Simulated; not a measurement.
# Ir: a trial structure relaxed, part 2 of 2

Where does Ir go from the start given, Se type (P3_221, No. 154)?

DFT PBE, scalar-relativistic, plane waves, PAW. Earlier steps stand in the parts before.

## Step 4: Relaxing cell and atoms

input.yaml

```yaml
crystal:
  lattice:
    - [1.8599974399, 1.0738700226, 1.412881871]
    - [-1.8599974399, 1.0738700226, 1.412881871]
    - [0.0, -2.1477400453, 1.412881871]
  atoms:
    - { symbol: Ir, position: [0.0, 0.0, 0.0] }
basis:
  ecutwfc: 420
kpoints:
  mp_grid: { grid: [21, 21, 21] }
hamiltonian:
  xc: pbe
scf:
  occupations: { method: gaussian, width: 0.1 }
output:
  forces: true
  stress: true
  eigenvalues: true
relax:
  adjacent_minimum: "off"
  f_tol: 0.01
  max_steps: 80
  cell: { stress_tol: 0.05 }
```

Standard output:

```text
Warning: RAYON_NUM_THREADS=1 ignored (pool sized by the plan → 1); use --threads N
Engine: dft, x86_64-unknown-linux-gnu
Pseudopotentials: kind: paw
Pseudopotential: Ir, paw, valence charge 17, recommended cutoff 420 eV (normal), Ir.paw
Functional definition: PBE
  parameter kappa = 0.804
  parameter beta = 0.06672455060314922
  exchange = pbe_x(kappa = kappa, mu = beta*pi^2/3)
  correlation = pbe_c(beta = beta)
Crystal: 1 atoms, lattice volume = 16.933 Å³
Basis set: ecut = 420 eV, 335 PW (Γ), exchange–correlation on 36×36×36 points (8 copies of the dense FFT grid, shifted against one another)
Bands: 13, of which v1, the nominal top of the filled ones, is band 9 counted from 1 (8 counted from 0)
Symmetry: 12 space group operations
Space group: R-3m (ITA 166), of the structure as read, at distance tolerance 2.6e-5 Å
k-points: 891 of 9261
Non-local potential: Ir, projectors of the file, l = 0: 3, l = 1: 2, l = 2: 2, l = 3: 1
PAW form: soft (Blöchl's): semilocal exchange-correlation on the pseudo side does not see the compensation charge
PAW one-centre angular grid: Ir, 590 points (default); XC on 64 Gauss nodes
Initial density: superposition of atomic densities (neutral atoms: chi_scale 0, normalization atom), corrected by the library's trained network
Initial wavefunctions: pseudopotential atomic-orbital guess
Functional: x = pbe(κ = 0.804, μ = 0.2195149727645171), c = pbe(β = 0.06672455060314922)
SCF iter   1: F=—  HF=-11934.300082 eV  |F-HF|=—  |Δ(HF+E_count)|=         —  Δρ=2.97e-3  dr2=5.62e-4  ethr=1.77e-3  ⟨swp⟩=5.0  Hψ=60952  notcnv=0
preconditioner: auto → none  [metal: Δε(μ)=0.001 eV  Ē_g=12.712 eV  σ=0.100 eV  W_gap=0.00  n_scr=6 (ndim 8)  ℏωp=27.1 eV  f_vac=0.000  D(μ)=1.32/eV (n_scr^D=18)  sad-step TF]
SCF iter   2: F=—  HF=-11934.300556 eV  |F-HF|=—  |Δ(HF+E_count)|=   4.74e-4  Δρ=1.51e-3  dr2=1.52e-4  ethr=3.31e-6  ⟨swp⟩=2.2  Hψ=23259  notcnv=0
SCF iter   3: F=—  HF=-11934.300818 eV  |F-HF|=—  |Δ(HF+E_count)|=   2.62e-4  Δρ=2.29e-4  dr2=5.52e-6  ethr=8.97e-7  ⟨swp⟩=2.1  Hψ=14784  notcnv=0
SCF iter   4: F=—  HF=-11934.300794 eV  |F-HF|=—  |Δ(HF+E_count)|=   2.35e-5  Δρ=4.20e-5  dr2=2.20e-7  ethr=3.25e-8  ⟨swp⟩=2.1  Hψ=15737  notcnv=0
iter 5 did not close the SCF: its close was put off for the readings that it lacked (scf_convergence_deferred on its scf_iter line)
SCF iter   5: F=-11934.300794 eV  HF=-11934.300794 eV  |F-HF|=3.85e-9  |Δ(HF+E_count)|=   3.11e-8  Δρ=1.19e-5  dr2=1.21e-8  ethr=1.29e-9  ⟨swp⟩=2.4  Hψ=17829  notcnv=0
SCF iter   6: F=-11934.300794 eV  HF=-11934.300794 eV  |F-HF|=1.26e-10  |Δ(HF+E_count)|=  3.60e-10  Δρ=2.19e-6  dr2=2.36e-10  ethr=7.10e-11  ⟨swp⟩=2.7  Hψ=37632  notcnv=0
SCF 1 converged in 6 iterations: F = -11934.300794 eV  dr2 = 2.36e-10
relax step   1: F+E_penalty+E_count = -11934.30079425 eV  Δ(F+E_penalty+E_count) = +0.000e0 eV  max|allowed force component| = 0.000e0 eV/Å  Δτ_max = 0.0000 Å  P = +0.304 GPa  Ω = 16.933 Å³  (6 SCF iters, dr2 threshold 1.00e-7 eV, accepted)
Crystal: 1 atoms, lattice volume = 17.037 Å³
Basis set: ecut = 420 eV, 341 PW (Γ), exchange–correlation on 36×36×36 points (8 copies of the dense FFT grid, shifted against one another)
Initial density: handed on by an earlier stage of this run
Initial wavefunctions: those handed on with the density
iter 1 solved again at ethr=1.22e-6 eV; its pass at ethr=3.10e-3 eV (dr2=2.07e-4 eV) is discarded
SCF iter   1: F=—  HF=-11934.312867 eV  |F-HF|=—  |Δ(HF+E_count)|=         —  Δρ=2.02e-3  dr2=1.87e-4  ethr=1.22e-6  ⟨swp⟩=2.5  Hψ=89403  notcnv=0
preconditioner: auto → none  [metal: Δε(μ)=0.003 eV  Ē_g=12.683 eV  σ=0.100 eV  W_gap=0.02  n_scr=6 (ndim 8)  ℏωp=27.0 eV  f_vac=0.000  D(μ)=1.40/eV (n_scr^D=18)]
SCF iter   2: F=—  HF=-11934.312981 eV  |F-HF|=—  |Δ(HF+E_count)|=   1.14e-4  Δρ=1.04e-3  dr2=4.90e-5  ethr=1.10e-6  ⟨swp⟩=1.0  Hψ=11583  notcnv=0
SCF iter   3: F=—  HF=-11934.312994 eV  |F-HF|=—  |Δ(HF+E_count)|=   1.29e-5  Δρ=1.61e-4  dr2=4.58e-6  ethr=2.88e-7  ⟨swp⟩=2.1  Hψ=15461  notcnv=0
SCF iter   4: F=-11934.312993 eV  HF=-11934.312993 eV  |F-HF|=7.08e-10  |Δ(HF+E_count)|=   1.59e-6  Δρ=1.51e-5  dr2=1.05e-8  ethr=5.88e-10  ⟨swp⟩=3.2  Hψ=47753  notcnv=0
SCF 2 converged in 4 iterations: F = -11934.312993 eV  dr2 = 1.05e-8
relax step   2: F+E_penalty+E_count = -11934.31299255 eV  Δ(F+E_penalty+E_count) = -1.220e-2 eV  max|allowed force component| = 0.000e0 eV/Å  Δτ_max = 0.0000 Å  P = -0.868 GPa  Ω = 17.037 Å³  energy of the carried Pulay correction = -3.273e-5 eV  (4 SCF iters, dr2 threshold 1.00e-7 eV, accepted)
Crystal: 1 atoms, lattice volume = 16.905 Å³
iter 1 solved again at ethr=1.64e-7 eV; its pass at ethr=3.10e-3 eV (dr2=2.78e-5 eV) is discarded
SCF iter   1: F=—  HF=-11934.313442 eV  |F-HF|=—  |Δ(HF+E_count)|=         —  Δρ=5.63e-4  dr2=1.73e-5  ethr=1.64e-7  ⟨swp⟩=2.0  Hψ=85000  notcnv=0
preconditioner: auto → none  [metal: Δε(μ)=0.010 eV  Ē_g=12.755 eV  σ=0.100 eV  W_gap=0.06  n_scr=6 (ndim 8)  ℏωp=27.1 eV  f_vac=0.000  D(μ)=1.40/eV (n_scr^D=18)]
SCF iter   2: F=—  HF=-11934.313418 eV  |F-HF|=—  |Δ(HF+E_count)|=   2.40e-5  Δρ=2.85e-4  dr2=4.35e-6  ethr=1.02e-7  ⟨swp⟩=1.0  Hψ=11583  notcnv=0
SCF iter   3: F=—  HF=-11934.313421 eV  |F-HF|=—  |Δ(HF+E_count)|=   3.30e-6  Δρ=5.18e-5  dr2=4.64e-7  ethr=2.56e-8  ⟨swp⟩=2.5  Hψ=15372  notcnv=0
SCF iter   4: F=-11934.313421 eV  HF=-11934.313421 eV  |F-HF|=1.14e-9  |Δ(HF+E_count)|=   1.52e-7  Δρ=7.96e-6  dr2=2.28e-9  ethr=5.88e-10  ⟨swp⟩=5.0  Hψ=50895  notcnv=0
SCF 3 converged in 4 iterations: F = -11934.313421 eV  dr2 = 2.28e-9
relax step   3: F+E_penalty+E_count = -11934.31342082 eV  Δ(F+E_penalty+E_count) = -4.283e-4 eV  max|allowed force component| = 0.000e0 eV/Å  Δτ_max = 0.0000 Å  P = +1.048 GPa  Ω = 16.905 Å³  energy of the carried Pulay correction = +2.828e-5 eV  (4 SCF iters, dr2 threshold 1.00e-7 eV, accepted)
Crystal: 1 atoms, lattice volume = 16.975 Å³
iter 1 solved again at ethr=9.18e-9 eV; its pass at ethr=3.10e-3 eV (dr2=1.56e-6 eV) is discarded
SCF iter   1: F=—  HF=-11934.313654 eV  |F-HF|=—  |Δ(HF+E_count)|=         —  Δρ=1.24e-4  dr2=1.32e-6  ethr=9.18e-9  ⟨swp⟩=3.2  Hψ=80759  notcnv=0
preconditioner: auto → none  [metal: Δε(μ)=0.002 eV  Ē_g=12.716 eV  σ=0.100 eV  W_gap=0.01  n_scr=6 (ndim 8)  ℏωp=27.0 eV  f_vac=0.000  D(μ)=1.41/eV (n_scr^D=18)]
SCF iter   2: F=—  HF=-11934.313622 eV  |F-HF|=—  |Δ(HF+E_count)|=   3.21e-5  Δρ=5.78e-5  dr2=3.12e-7  ethr=7.77e-9  ⟨swp⟩=1.0  Hψ=11620  notcnv=0
SCF iter   3: F=-11934.313622 eV  HF=-11934.313622 eV  |F-HF|=6.23e-8  |Δ(HF+E_count)|=   1.77e-7  Δρ=2.16e-5  dr2=7.75e-8  ethr=5.88e-10  ⟨swp⟩=5.0  Hψ=47168  notcnv=0
SCF 4 converged in 3 iterations: F = -11934.313622 eV  dr2 = 7.75e-8
relax step   4: F+E_penalty+E_count = -11934.31362182 eV  Δ(F+E_penalty+E_count) = -2.010e-4 eV  max|allowed force component| = 0.000e0 eV/Å  Δτ_max = 0.0000 Å  P = +0.023 GPa  Ω = 16.975 Å³  energy of the carried Pulay correction = -2.633e-6 eV  (3 SCF iters, dr2 threshold 1.00e-7 eV, accepted)
Initial wavefunctions: pseudopotential atomic-orbital guess (no wavefunctions were taken with the density)
iter 1 solved again at ethr=9.60e-9 eV; its pass at ethr=3.10e-3 eV (dr2=1.63e-6 eV) is discarded
SCF iter   1: F=—  HF=-11934.313543 eV  |F-HF|=—  |Δ(HF+E_count)|=         —  Δρ=3.55e-4  dr2=9.02e-7  ethr=9.60e-9  ⟨swp⟩=3.2  Hψ=93658  notcnv=0
SCF iter   2: F=—  HF=-11934.313562 eV  |F-HF|=—  |Δ(HF+E_count)|=   1.95e-5  Δρ=1.74e-4  dr2=1.74e-7  ethr=5.30e-9  ⟨swp⟩=1.8  Hψ=14592  notcnv=0
SCF iter   3: F=—  HF=-11934.313579 eV  |F-HF|=—  |Δ(HF+E_count)|=   1.66e-5  Δρ=3.76e-5  dr2=2.32e-8  ethr=1.02e-9  ⟨swp⟩=2.0  Hψ=15371  notcnv=0
SCF iter   4: F=—  HF=-11934.313580 eV  |F-HF|=—  |Δ(HF+E_count)|=   7.54e-7  Δρ=3.89e-6  dr2=2.09e-10  ethr=1.37e-10  ⟨swp⟩=2.4  Hψ=16544  notcnv=0
SCF iter   5: F=—  HF=-11934.313580 eV  |F-HF|=—  |Δ(HF+E_count)|=   7.92e-9  Δρ=6.78e-7  dr2=1.18e-11  ethr=1.23e-12  ⟨swp⟩=2.5  Hψ=17363  notcnv=0
SCF iter   6: F=-11934.313580 eV  HF=-11934.313580 eV  |F-HF|=1.09e-11  |Δ(HF+E_count)|=  1.53e-10  Δρ=2.57e-8  dr2=3.16e-14  ethr=1.00e-12  ⟨swp⟩=5.0  Hψ=41733  notcnv=0
SCF 5 converged in 6 iterations: F = -11934.313580 eV  dr2 = 3.16e-14
relax step   5: F+E_penalty+E_count = -11934.31357978 eV  Δ(F+E_penalty+E_count) = +4.204e-5 eV  max|allowed force component| = 0.000e0 eV/Å  Δτ_max = 0.0000 Å  P = +0.031 GPa  Ω = 16.975 Å³  stress off target by 4.94e-2 GPa  SCF on the basis re-selected at this cell (its energy is not comparable with the rows above)  (6 SCF iters)
basis re-selected at this cell: Δ(F+E_penalty+E_count) = +4.204e-5 eV, ΔP = +0.008 GPa vs the last step (what re-selecting the basis moved, of the pressure what is left beyond the Pulay correction that the steps carried, after the strain that the cell walked since its last selection, with what the two solves' SCF thresholds leave and, on support functions, any second-order correction that the steps lacked; it is no measure of the basis error at this ecutwfc). This SCF's stress stands 4.94e-2 GPa from its target on what of the cell is left free (relax.cell.stress_tol is 5.00e-2 GPa) and its largest allowed force component is 0.00e0 eV/Å (relax.f_tol is 1.00e-2 eV/Å): within both
SCF converged after 6 iterations
Free energy (F): -11934.313580 eV
Harris-Foulkes:  -11934.313580 eV  (|F-HF|=1.09e-11)
Internal energy: -11934.306508 eV  (E = F + TS)
E sigma→0 (E₀):  -11934.310044 eV
Entropy (-TS):   -0.007072 eV (-7.072 meV/atom)
Fermi energy:    20.296833 eV
--- Per-component energies (eV) ---
  E_band       = -162.375888
  E_kinetic    = 621.600815
  E_local      = -1357.881714  (includes V_loc(G=0)·N_el)
  E_nonlocal   = 74.438141
  E_hartree    = 515.181814
  E_xc         = -266.647780
  E_vxc        = -298.297073  (∫ρ·V_xc dr)
  E_paw        = -9223.864214  (= ΣΔE_a)
  E_vpaw       = -232.599755  (= ΣTr[D̂ρ^β])
  E_aug_tail   = 0.000066  (compensation charges beyond the density's cutoff)
  E_ewald      = -2297.133637
  E_smearing   = -0.007072  (= −TS)
  E_closure    = 0.000000  (closes the sum)
  Σ components = -11934.313580   (vs F -11934.313580, Δ=0.00e0)
--- Forces (eV/Å), atoms counted from 1 ---
  atom   1  Ir     0.00000000     0.00000000     0.00000000
  max |Σ_I F_I| component: 4.11e-33 eV/Å
--- Stress (GPa, compression-positive) ---
        0.022420       0.000000      -0.000000
        0.000000       0.022420      -0.000000
       -0.000000      -0.000000       0.049355
  P = ⅓ Tr σ = 0.0314 GPa (0.314 kbar)
--- Band table (eV; the first three rows and the last of 891) ---
  k-point 0: bands = ["-71.8614", "-28.3962", "-28.3961", "-28.3961", "11.2120", "14.3686", "14.3686", "21.5960", "21.5967", "21.5967", "35.6224", "35.6224", "35.6273"]
  k-point 1: bands = ["-71.8604", "-28.4130", "-28.3948", "-28.3948", "11.2830", "14.3832", "14.4360", "21.5173", "21.5177", "21.6024", "35.1516", "35.7557", "35.7591"]
  k-point 2: bands = ["-71.8574", "-28.4617", "-28.3908", "-28.3908", "11.4879", "14.4262", "14.6409", "21.2944", "21.2949", "21.6197", "34.0457", "36.1388", "36.1425"]
  k-point 890: bands = ["-71.7252", "-28.9565", "-28.9561", "-28.9556", "15.1788", "15.2053", "15.2082", "23.7083", "23.7085", "29.4785", "30.6298", "31.1040", "31.1135"]
--- Relaxed structure (4 steps of the walk, 4 accepted, 1 SCFs on fresh bases) ---
  F+E_penalty+E_count = -11934.31357978 eV   max|allowed force component| = 0.000e0 eV/Å   (the final SCF, on the basis selected at the relaxed cell)
  cell:  # Å, volume = 16.9752 Å³
    - [1.8175441343932608, 1.049359595238476, 1.4833862133665907]
    - [-1.8175441343932608, 1.049359595238476, 1.4833862133665907]
    - [6.380359649854399e-34, -2.0987191905294473, 1.4833862133294553]
  atoms:
    - { symbol: Ir, position: [0.0, 0.0, 0.0] }
```

Run time: 83 s. Hardware: 1 thread of an x86-64 CPU, shared host; peak memory 0.56 GiB.

Relaxation path:

| step | E - E(step 1) (eV/cell) | largest force component (eV/Å) | pressure (GPa) | volume (Å³) |
| --- | --- | --- | --- | --- |
| 1 | 0.0000 | 0.0000 | 0.30 | 16.93 |
| 2 | -0.0122 | 0.0000 | -0.87 | 17.04 |
| 3 | -0.0126 | 0.0000 | 1.05 | 16.91 |
| 4 | -0.0128 | 0.0000 | 0.02 | 16.98 |
| 5 | -0.0128 | 0.0000 | 0.03 | 16.98 |

Step 1 is the start. Step 5 repeats the geometry before it on a plane-wave basis chosen anew for that cell, so its energy need not be comparable with the rows above.

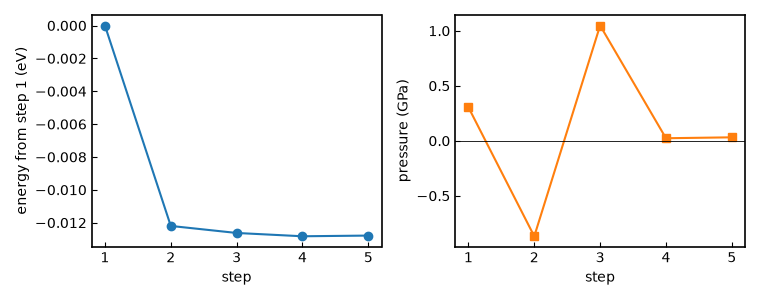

Energy and pressure along the relaxation.

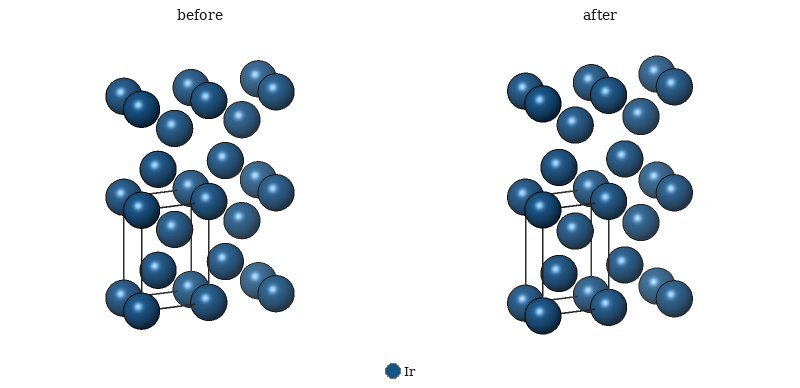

The structure before (left) and after (right) the relaxation, drawn at the same scale.

Lengths and angles in the start's conventional setting:

|  | before | after | change |
| --- | --- | --- | --- |
| a (Å) | 3.720 | 3.635 | -2.3 % |
| b (Å) | 3.720 | 3.635 | -2.3 % |
| c (Å) | 4.239 | 4.450 | +5.0 % |
| volume (Å³/atom) | 16.93 | 16.98 | +0.3 % |
| shortest distance (Å) | 2.571 | 2.570 | 0.0 % |
| space group (0.01 Å) | R-3m | Pm-3m | changed |

The run keeps the 12 symmetry operations of the start, so it could not have lowered the symmetry.

## Step 5: Results

This closing draws on all 2 parts. Changes of volume or cell count from the first structure of part 1.

```
       quantity                                                                      value
           cell  a = 2.570 Å, b = 2.570 Å, c = 2.570 Å, α = 90.00°, β = 90.00°, γ = 90.00°
    space group                                                            Pm-3m (No. 221)
         volume                                                              16.98 Å³/atom
gap on the mesh                                                               none (metal)
```

**Reading.** The structure ended in another space group than at the start: P3_221 to Pm-3m. The runs treat Ir without spin-orbit coupling. Where forces pass 15 eV/Å atoms stand far too close, the PAW spheres overlap strongly and those numbers are rough.
